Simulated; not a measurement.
# Is the response still linear at 0.5 V/Å? H-GaN-H chair monolayer

The dipole of a slab grows in proportion to a weak field along its normal. Does the weak-field slope carry to a strong field?

How it was computed: unnamed code, plane waves with PAW datasets (the program's set soft_2), LDA; atoms held at their relaxed places, 18 Å of vacuum, dipole correction, cell area 8.54 Å², 18×18 k-points, smearing 0.02585 eV. Without field the slab has a gap of 2.98 eV.

| run | field (V/Å) | dipole (e·Å) |
| --- | --- | --- |
| run 1 | −0.10 | −0.17782 |
| run 2 | 0.00 | −0.16125 |
| run 3 | 0.10 | −0.14463 |
| run 4 | 0.50 | ? |

**Question.** What value belongs in the row marked “?”, and how far can the other rows tell?

A least-squares line through the 3 rows shown has slope 0.165950 and intercept −0.161233; no row lies more than 0.00002 e·Å off it. A perfect conductor with that slope would be 180.95 × 0.16595 / 8.54 = 3.52 Å thick. At 0.50 it gives 0.165950 × 0.50 + (−0.161233) = −0.07826 e·Å, beyond the rows fitted. Rounding and scatter of the rows alone allow about ±0.00009 e·Å there.

The run itself gives −0.07751 e·Å: a miss of +0.00075 e·Å. That is under 1 % of the induced dipole, so the response is still linear.

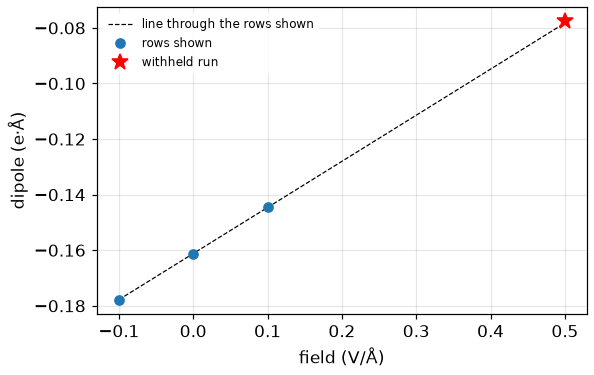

The fit and the withheld run.

Caveats: Ions are held, so this is the electronic response. Of the series that stay linear within 1 %, this collection keeps about one in seven, and it keeps all that bend.

Measured cost of this study's runs, whether or not they are used above (GaH2N, 4 atoms, cutoff 420 eV), all on 2 threads of Arm Neoverse V2, shared host:

| run | level | k-mesh | runs | wall time |
| --- | --- | --- | --- | --- |
| cell relaxation | LDA | 12×12×1 | 1 | 25 s |
| SCF, bands and DOS | LDA | 18×18×1 | 2 | 30 to 31 s each |
| SCF and bands | LDA | 18×18×1 | 3 | 7.3 to 8 s each |
| SCF and bands | PBE, spin-orbit | 12×12×1 | 2 | 21 s each |
